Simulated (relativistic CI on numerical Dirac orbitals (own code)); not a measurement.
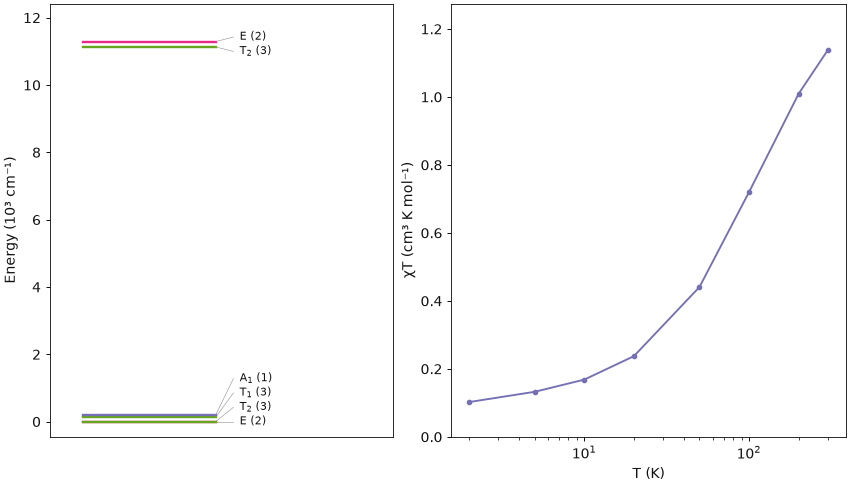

Ti²⁺ (3d²) in a field of Oh symmetry with 10Dq = 24,350 cm⁻¹. Labels give the double-group representation and, in brackets, the degeneracy; the lowest 6 of 20 levels are drawn. Method of calculation: relativistic configuration interaction, KLI exchange-only orbitals, Breit term, model QED, valence Slater integrals scaled by 0.9. One open-shell configuration in a parametric field without covalency; powder susceptibility by Van Vleck's formula.

Q: What are the ground level and the first gap?

A: The free ion's lowest level is ³F₂. The ground level is E, a doublet, with total spin S = 1.00 (from expectation values). The next level lies at 1.8 cm⁻¹ (T₂). The field lowers the ground state by 17,700 cm⁻¹ against the free ion. χT is 0.103 cm³ K mol⁻¹ at 2 K, 0.441 at 50 K and 1.14 at 300 K, an effective moment of 3.02 μB at room temperature.

Limits of the model: the configuration is the one typed, which at low charge need not be the free ion's ground configuration.
